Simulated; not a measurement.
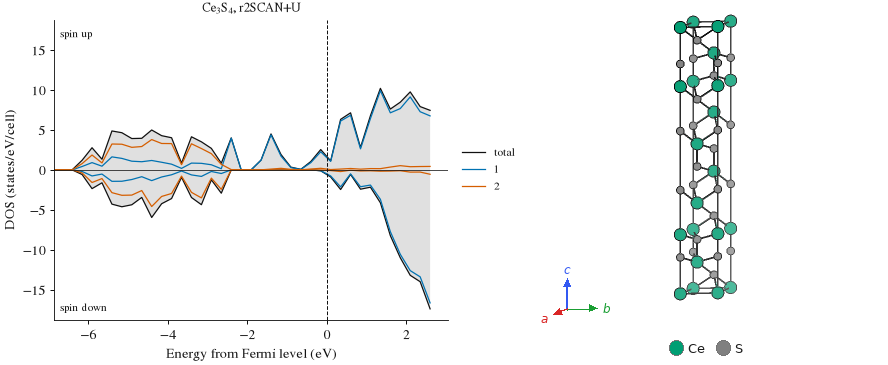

Density of states, beside the structure. Energies are counted from the Fermi level. The partial curves are projected on Löwdin-orthogonalised atomic shells. Spin-down states are drawn negative.

The material is Ce₃S₄, space group R-3m, 7 atoms in the cell, a structure borrowed from another compound.

Method: DFT with r2SCAN, PAW plane waves, U = 2.88 eV, J = 0.75 eV on Ce f, spin-polarised, 5×5×2 k mesh, 500 eV cutoff, Gaussian smearing of 0.13 eV.

Question: The numbered curves are projections. Which is which? The candidates: Ce, S.

Answer: 1 is Ce; 2 is S.

Question: What is the density of states at the Fermi level?

Answer: It is a metal. The density of states at the Fermi level isn't well fixed here: it changes fast, and within 0.3 eV it runs from 1.7 to 7.4 per eV and cell.

The run may have settled in a state above the lowest, so this need not be the ground state. The structure was built from a prototype or by substitution, so it need not be a known phase. The cell is at 9 GPa in this functional.

Cost: the run behind this (7 atoms in its input) took 99 s (wall time) on one thread (processor not recorded). The program was a development build.
